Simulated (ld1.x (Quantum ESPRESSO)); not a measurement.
## Tm: pseudopotential generation

System: thulium (Tm, Z = 69), core [Kr] 4d10, reference valence 4f13 5s2 5p6 5d0.5 6s1.5 6p0, valence charge 23.
Method: PAW potential, LDA (PZ), scalar-relativistic, made with ld1.x (Quantum ESPRESSO) 7.5.

Input file:
```
 &input
   title='Tm', zed=69., rel=1, dft='PZ', iswitch=3,
   config='[Xe] 4f13 5d0.5 6s1.5 6p0',
   nld=4, rlderiv=3.75, eminld=-6.0, emaxld=5.0, deld=0.02
 /
 &inputp
   pseudotype=3, lpaw=.true., tm=.true., lloc=-1, rcloc=2.25,
   nlcc=.true., new_core_ps=.true.,
   which_augfun='BESSEL', rmatch_augfun=0.95,
   file_pseudopw='Tm.UPF', file_wfcaegen='ae.wfc', file_wfcncgen='nc.wfc', file_beta='beta', file_chi='chi', file_wfcusgen='us.wfc'
 /
8
5S  1  0   2.00   0.00  1.60  1.85  0.0
6S  2  0   1.50   0.00  1.60  1.85  0.0
5P  2  1   6.00   0.00  2.05  2.70  0.0
6P  3  1   0.00   0.00  2.05  2.70  0.0
5D  3  2   0.50   0.00  3.25  3.45  0.0
5D  3  2   0.00   2.10  3.25  3.45  0.0
4F  4  3  13.00   0.00  1.25  1.40  0.0
4F  4  3   0.00   1.35  1.25  1.40  0.0
 &test
   configts(1)='4f13 5s2 5p6 5d0.5 6s1.5 6p0'
 /
```

Input of the test run:
```
 &input
   title='Tm', zed=69., rel=1, dft='PZ', iswitch=2,
   config='[Xe] 4f13 5d0.5 6s1.5 6p0'
 /
 &test
   file_pseudo='Tm.UPF', nconf=10,
   configts(1)='4f13 5s2 5p6 5d0.5 6s1.5 6p0',
   configts(2)='4f13 5s2 5p6 5d0 6s2 6p0',
   configts(3)='4f13 5s2 5p6 5d0 6s1 6p0',
   configts(4)='4f13 5s2 5p6 5d0 6s0 6p0',
   configts(5)='4f14 5s2 5p6 5d0 6s0 6p0',
   configts(6)='4f13 5s2 5p6 5d0 6s1.5 6p0',
   configts(7)='4f11 5s2 5p6 5d0 6s0 6p0',
   configts(8)='4f13 5s1 5p6 5d0 6s2 6p0',
   configts(9)='4f13 5s2 5p6 5d0.5 6s1.5 6p0', lsdts(9)=1,
   configts(10)='4f13 5s2 5p6 5d0 6s2 6p0', lsdts(10)=1
 /
```

Command:
```bash
ld1.x < Tm.in > Tm.out
```

Output:
```
     Program LD1 v.7.5
     --------------------------- All-electron run ----------------------------

     Tm
     scalar relativistic calculation

     atomic number is 69.00
     dft =PZ   lsd =0 sic =0 latt =0  beta=0.20 tr2=1.0E-14
     Exchange-correlation= PZ
                           (   1   1   0   0   0   0   0)
     mesh =1269 r(mesh) = 101.07810 a.u. xmin = -7.00 dx = 0.01250
     1 Ry =  13.60569312 eV, c = 137.03599908

     n l     nl                  e(Ry)          e(Ha)          e(eV)
     1 0     1S 1( 2.00)     -4353.9764     -2176.9882    -59238.8672
     2 0     2S 1( 2.00)      -734.6482      -367.3241     -9995.3983
     2 1     2P 1( 6.00)      -648.8877      -324.4438     -8828.5668
     3 0     3S 1( 2.00)      -165.0531       -82.5265     -2245.6612
     3 1     3P 1( 6.00)      -139.0877       -69.5439     -1892.3849
     4 0     4S 1( 2.00)       -32.4528       -16.2264      -441.5432
     4 1     4P 1( 6.00)       -23.9163       -11.9581      -325.3978
     3 2     3D 1(10.00)      -106.9760       -53.4880     -1455.4830
     5 0     5S 1( 2.00)        -3.9107        -1.9554       -53.2085
     5 1     5P 1( 6.00)        -1.9658        -0.9829       -26.7459
     4 2     4D 1(10.00)       -12.5813        -6.2906      -171.1767
     4 3     4F 1(13.00)        -0.2223        -0.1112        -3.0249
     5 2     5D 1( 0.50)        -0.0637        -0.0318        -0.8664
     6 0     6S 1( 1.50)        -0.2933        -0.1466        -3.9904
     6 1     6P 1( 0.00)        -0.0886        -0.0443        -1.2052

     final scf error:  8.7E-15 reached in  39 iterations

     Etot =  -27117.944790 Ry,  -13558.972395 Ha, -368958.434944 eV

     Ekin =   29472.145706 Ry,   14736.072853 Ha,  400988.970158 eV
     Encl =  -66673.516320 Ry,  -33336.758160 Ha, -907139.402478 eV
     Eh   =   10636.839076 Ry,    5318.419538 Ha,  144721.568261 eV
     Exc  =    -553.413253 Ry,    -276.706626 Ha,   -7529.570886 eV

     normalization and overlap integrals

     s(1S/1S) =  1.000000  <r> =   0.0200  <r2> =    0.0005  r(max) =   0.0126
     s(2S/2S) =  1.000000  <r> =   0.0849  <r2> =    0.0085  r(max) =   0.0718
     s(2P/2P) =  1.000000  <r> =   0.0754  <r2> =    0.0069  r(max) =   0.0588
     s(3S/3S) =  1.000000  <r> =   0.2212  <r2> =    0.0559  r(max) =   0.2026
     s(3P/3P) =  1.000000  <r> =   0.2205  <r2> =    0.0563  r(max) =   0.2001
     s(4S/4S) =  1.000000  <r> =   0.4981  <r2> =    0.2802  r(max) =   0.4623
     s(4P/4P) =  1.000000  <r> =   0.5287  <r2> =    0.3183  r(max) =   0.4860
     s(3D/3D) =  1.000000  <r> =   0.1999  <r2> =    0.0469  r(max) =   0.1638
     s(5S/5S) =  1.000000  <r> =   1.2302  <r2> =    1.7080  r(max) =   1.0952
     s(5P/5P) =  1.000000  <r> =   1.4773  <r2> =    2.4976  r(max) =   1.2566
     s(4D/4D) =  1.000000  <r> =   0.5718  <r2> =    0.3800  r(max) =   0.4983
     s(4F/4F) =  1.000001  <r> =   0.8125  <r2> =    0.9360  r(max) =   0.4921
     s(5D/5D) =  1.000000  <r> =   3.8223  <r2> =   19.4732  r(max) =   2.1780
     s(6S/6S) =  1.000000  <r> =   3.9552  <r2> =   17.9115  r(max) =   3.2900
     s(6P/6P) =  1.000000  <r> =   5.8978  <r2> =   40.4327  r(max) =   4.7870

     ------------------------ End of All-electron run ------------------------

     --------------------- Generating PAW atomic setup --------------------

      Generating local potential from pseudized AE potential:
      Matching radius rcloc =   2.2500

      Local pseudo, rcloc= 2.261 Estimated cut-off energy=     4.86 Ry

      Computing core charge for nlcc:

       r > 0.64 : true rho core
      Core charge pseudized with two Bessel functions
      Integrated core pseudo-charge :  26.94
      Wfc-us  5S rcutus= 1.851  Estimated cut-off energy=    15.74 Ry
      Wfc-us  6S rcutus= 1.851  Estimated cut-off energy=    31.03 Ry
      Wfc-us  5P rcutus= 2.694  Estimated cut-off energy=    11.98 Ry
      Wfc-us  6P rcutus= 2.694  Estimated cut-off energy=    22.51 Ry
      Wfc-us  5D rcutus= 3.459  Estimated cut-off energy=     9.46 Ry
      Wfc-us  5D rcutus= 3.459  Estimated cut-off energy=     9.82 Ry
      Wfc-us  4F rcutus= 1.406  Estimated cut-off energy=    80.66 Ry
      Wfc-us  4F rcutus= 1.406  Estimated cut-off energy=   133.99 Ry

     Required augmentation: BESSEL   radius:    0.950000
     Suggested rho cutoff for augmentation: 169.70 Ry

     Estimated PAW energy = -929.710449 Ryd

     The PAW screened D coefficients
     2.54101     1.04339     0.00000     0.00000     0.00000     0.00000
     0.00000     0.00000
     1.04339     0.32261     0.00000     0.00000     0.00000     0.00000
     0.00000     0.00000
     0.00000     0.00000    -1.14394     0.25574     0.00000     0.00000
     0.00000     0.00000
     0.00000     0.00000     0.25574    -0.00699     0.00000     0.00000
     0.00000     0.00000
     0.00000     0.00000     0.00000     0.00000    -0.07631     0.04222
     0.00000     0.00000
     0.00000     0.00000     0.00000     0.00000     0.04222     0.31075
     0.00000     0.00000
     0.00000     0.00000     0.00000     0.00000     0.00000     0.00000
    -3.10814    -2.91456
     0.00000     0.00000     0.00000     0.00000     0.00000     0.00000
    -2.91456    -5.94628

     The PAW descreened D coefficients (US)
    -5.35394    -2.00005     0.00000     0.00000     0.00000     0.00000
     0.00000     0.00000
    -2.00005    -0.81141     0.00000     0.00000     0.00000     0.00000
     0.00000     0.00000
     0.00000     0.00000     9.62727    -3.64932     0.00000     0.00000
     0.00000     0.00000
     0.00000     0.00000    -3.64932    -4.10130     0.00000     0.00000
     0.00000     0.00000
     0.00000     0.00000     0.00000     0.00000     4.59475     5.25060
     0.00000     0.00000
     0.00000     0.00000     0.00000     0.00000     5.25060     3.00627
     0.00000     0.00000
     0.00000     0.00000     0.00000     0.00000     0.00000     0.00000
     6.33890     0.53036
     0.00000     0.00000     0.00000     0.00000     0.00000     0.00000
     0.53036    -5.73222

     ------------------- End of pseudopotential generation -------------------

     --------------------------- All-electron run ----------------------------

     Tm
     scalar relativistic calculation

     atomic number is 69.00
     dft = SLA  PZ   NOGX NOGC   lsd =0 sic =0 latt =0  beta=0.20 tr2=1.0E-14
     Exchange-correlation=  SLA  PZ   NOGX NOGC
                           (   1   1   0   0   0   0   0)
     mesh =1269 r(mesh) = 101.07810 a.u. xmin = -7.00 dx = 0.01250
     1 Ry =  13.60569312 eV, c = 137.03599908

     n l     nl                  e(Ry)          e(Ha)          e(eV)
     1 0     1S 1( 2.00)     -4353.9764     -2176.9882    -59238.8672
     2 0     2S 1( 2.00)      -734.6482      -367.3241     -9995.3983
     2 1     2P 1( 6.00)      -648.8877      -324.4438     -8828.5668
     3 0     3S 1( 2.00)      -165.0531       -82.5265     -2245.6612
     3 1     3P 1( 6.00)      -139.0877       -69.5439     -1892.3849
     4 0     4S 1( 2.00)       -32.4528       -16.2264      -441.5432
     4 1     4P 1( 6.00)       -23.9163       -11.9581      -325.3978
     3 2     3D 1(10.00)      -106.9760       -53.4880     -1455.4830
     5 0     5S 1( 2.00)        -3.9107        -1.9554       -53.2085
     5 1     5P 1( 6.00)        -1.9658        -0.9829       -26.7459
     4 2     4D 1(10.00)       -12.5813        -6.2906      -171.1767
     4 3     4F 1(13.00)        -0.2223        -0.1112        -3.0249
     5 2     5D 1( 0.50)        -0.0637        -0.0318        -0.8664
     6 0     6S 1( 1.50)        -0.2933        -0.1466        -3.9904
     6 1     6P 1( 0.00)        -0.0886        -0.0443        -1.2052

     final scf error:  8.7E-15 reached in  39 iterations

     Etot =  -27117.944790 Ry,  -13558.972395 Ha, -368958.434944 eV

     Ekin =   29472.145706 Ry,   14736.072853 Ha,  400988.970158 eV
     Encl =  -66673.516320 Ry,  -33336.758160 Ha, -907139.402478 eV
     Eh   =   10636.839076 Ry,    5318.419538 Ha,  144721.568261 eV
     Exc  =    -553.413253 Ry,    -276.706626 Ha,   -7529.570886 eV

     normalization and overlap integrals

     s(1S/1S) =  1.000000  <r> =   0.0200  <r2> =    0.0005  r(max) =   0.0126
     s(2S/2S) =  1.000000  <r> =   0.0849  <r2> =    0.0085  r(max) =   0.0718
     s(2P/2P) =  1.000000  <r> =   0.0754  <r2> =    0.0069  r(max) =   0.0588
     s(3S/3S) =  1.000000  <r> =   0.2212  <r2> =    0.0559  r(max) =   0.2026
     s(3P/3P) =  1.000000  <r> =   0.2205  <r2> =    0.0563  r(max) =   0.2001
     s(4S/4S) =  1.000000  <r> =   0.4981  <r2> =    0.2802  r(max) =   0.4623
     s(4P/4P) =  1.000000  <r> =   0.5287  <r2> =    0.3183  r(max) =   0.4860
     s(3D/3D) =  1.000000  <r> =   0.1999  <r2> =    0.0469  r(max) =   0.1638
     s(5S/5S) =  1.000000  <r> =   1.2302  <r2> =    1.7080  r(max) =   1.0952
     s(5P/5P) =  1.000000  <r> =   1.4773  <r2> =    2.4976  r(max) =   1.2566
     s(4D/4D) =  1.000000  <r> =   0.5718  <r2> =    0.3800  r(max) =   0.4983
     s(4F/4F) =  1.000001  <r> =   0.8125  <r2> =    0.9360  r(max) =   0.4921
     s(5D/5D) =  1.000000  <r> =   3.8223  <r2> =   19.4732  r(max) =   2.1780
     s(6S/6S) =  1.000000  <r> =   3.9552  <r2> =   17.9115  r(max) =   3.2900
     s(6P/6P) =  1.000000  <r> =   5.8978  <r2> =   40.4327  r(max) =   4.7870

     ------------------------ End of All-electron run ------------------------

     Computing logarithmic derivative in   3.75153
     Computing logarithmic derivative in   3.75153
     Computing the partial wave expansion
     R is outside the sphere for l=    0 j= 0.00
     R is outside the sphere for l=    0 j= 0.00
     R is outside the sphere for l=    1 j= 0.00
     R is outside the sphere for l=    1 j= 0.00
     R is outside the sphere for l=    2 j= 0.00
     R is outside the sphere for l=    2 j= 0.00
     R is outside the sphere for l=    3 j= 0.00
     R is outside the sphere for l=    3 j= 0.00

     ---------------------- Testing the pseudopotential ----------------------

     Tm
     scalar relativistic calculation

     atomic number is 69.00   valence charge is 23.00
     dft = SLA  PZ   NOGX NOGC   lsd =0 sic =0 latt =0  beta=0.20 tr2=1.0E-14
     mesh =1269 r(mesh) = 101.07810 xmin = -7.00 dx = 0.01250

     n l     nl             e AE (Ry)        e PS (Ry)    De AE-PS (Ry)
     4 3     4F   1(13.00)       -0.22233       -0.22187       -0.00046
     1 0     5S   1( 2.00)       -3.91075       -3.90919       -0.00156
     2 1     5P   1( 6.00)       -1.96579       -1.96650        0.00071
     3 2     5D   1( 0.50)       -0.06368       -0.06404        0.00036
     2 0     6S   1( 1.50)       -0.29329       -0.29310       -0.00019
     3 1     6P   1( 0.00)       -0.08858       -0.08798       -0.00060

     eps = 6.5E-15  iter = 48

     Etot =  -27117.944790 Ry,  -13558.972395 Ha, -368958.434944 eV
     Etotps =  -929.710468 Ry,    -464.855234 Ha,  -12649.355325 eV

     Ekin =     803.599108 Ry,     401.799554 Ha,   10933.522864 eV
     Encl =   -1605.029774 Ry,    -802.514887 Ha,  -21837.542562 eV
     Ehrt =     425.136043 Ry,     212.568021 Ha,    5784.270536 eV
     Ecxc =    -553.415845 Ry,    -276.707923 Ha,   -7529.606162 eV
     (Ecc =    -110.898157 Ry,     -55.449079 Ha,   -1508.846298 eV)

     ---------------------- End of pseudopotential test ----------------------
```

Output of the test run (extracts):
```
     ---------------------- Testing the pseudopotential ----------------------

     Tm
     scalar relativistic calculation

     atomic number is 69.00   valence charge is 23.00
     dft =SLA  PZ   NOGX NOGC   lsd =0 sic =0 latt =0  beta=0.20 tr2=1.0E-14
     mesh =1269 r(mesh) = 101.07810 xmin = -7.00 dx = 0.01250

     n l     nl             e AE (Ry)        e PS (Ry)    De AE-PS (Ry)
     4 3     4F   1(13.00)       -0.22233       -0.22187       -0.00046
     1 0     5S   1( 2.00)       -3.91075       -3.90919       -0.00156
     2 1     5P   1( 6.00)       -1.96579       -1.96650        0.00071
     3 2     5D   1( 0.50)       -0.06368       -0.06404        0.00036
     2 0     6S   1( 1.50)       -0.29329       -0.29310       -0.00019
     3 1     6P   1( 0.00)       -0.08858       -0.08798       -0.00060

     eps = 6.2E-15  iter = 47

     Etot =  -27117.944790 Ry,  -13558.972395 Ha, -368958.434944 eV
     Etotps =  -929.710474 Ry,    -464.855237 Ha,  -12649.355408 eV

     Ekin =     803.599128 Ry,     401.799564 Ha,   10933.523134 eV
     Encl =   -1605.029802 Ry,    -802.514901 Ha,  -21837.542943 eV
     Ehrt =     425.136045 Ry,     212.568023 Ha,    5784.270566 eV
     Ecxc =    -553.415846 Ry,    -276.707923 Ha,   -7529.606165 eV
     (Ecc =    -110.898157 Ry,     -55.449079 Ha,   -1508.846298 eV)

     ---------------------- End of pseudopotential test ----------------------
```

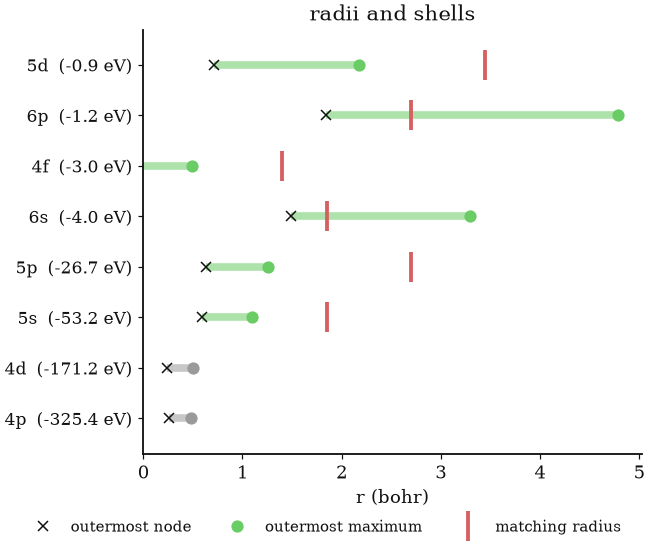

Fig. 1: Outer shells of the all-electron reference atom: each bar runs from the outermost node (or the nucleus) to the outermost maximum of u(r); the tick is the radius chosen for the pseudo-wave. Shells without a tick have no pseudo-wave of their own. Levels, nodes and maxima are from ld1.x, scalar-relativistic.

- Radii against the shells: 5s: 1.85 bohr, outside the maximum; 5p: 2.70 bohr, outside the maximum; 6s: 1.85 bohr, between node and maximum; 4f: 1.40 bohr, outside the maximum; 6p: 2.70 bohr, between node and maximum; 5d: 3.45 bohr, outside the maximum. The s and p channels couldn't be tested for ghost states or cutoffs, since the overlap operator isn't positive definite there.

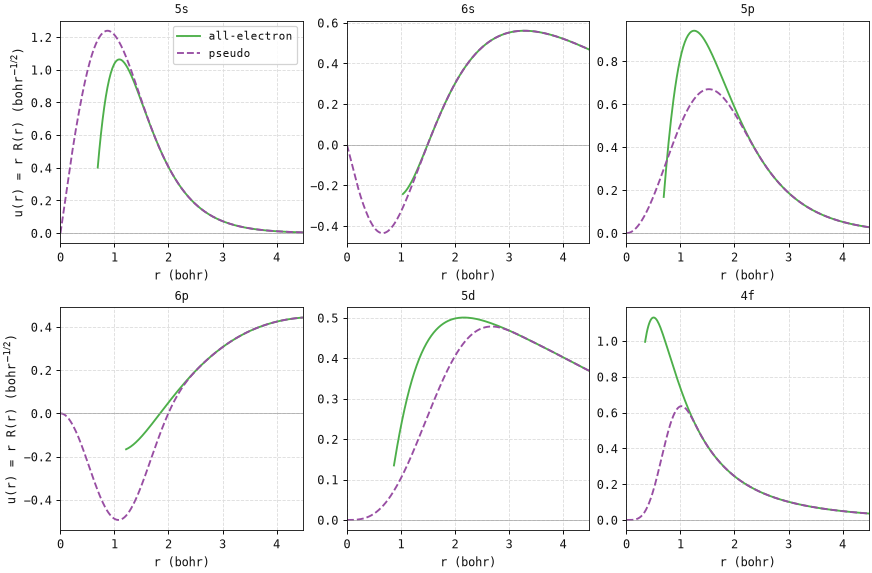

Fig. 2: Partial waves u(r) = r R(r), all-electron (solid) and pseudo (dashed). The innermost oscillations of some all-electron curves aren't drawn. Reference configuration 4f13 5s2 5p6 5d0.5 6s1.5 6p0.

- Matching radii: 5s at 1.85 bohr; 6s at 1.85 bohr; 5p at 2.70 bohr; 6p at 2.70 bohr; 5d at 3.45 bohr; 4f at 1.40 bohr. The curves merge smoothly, so the plot gives these only roughly.
- Nodes of the pseudo-waves: 5s has no node; 6s has a node at about 1.5 bohr; 5p has no node; 6p has a node at about 2.0 bohr; 5d has no node; 4f has no node. A node in 6s and 6p is allowed, since a lower shell of the same l is also in the valence. The potential isn't sound: its overlap operator has a negative eigenvalue, -12.

Results in brief:

- outcome: generated, but the overlap operator is not positive, so unusable
- configuration tests: test run stopped at test 1 of 9 (negative rho)
- lowest eigenvalue of the overlap operator S in a Bessel basis (separate test): -12 (p channel); it is negative, so in a basis up to 400 Ry S is not positive definite
- range over which the phases arctan(r u′/u) at the test radius agree within 0.05 rad (a looser test near the poles than one of phase shifts): d: up to about 4.3 Ry; f: up to about 3.7 Ry; p: not judged; s: not judged
- hardware: 1 CPU thread, shared host
- wall time: 3.4 s

Remarks:

The s and p channels couldn't be tested for ghost states or cutoffs, since the overlap operator isn't positive definite there.
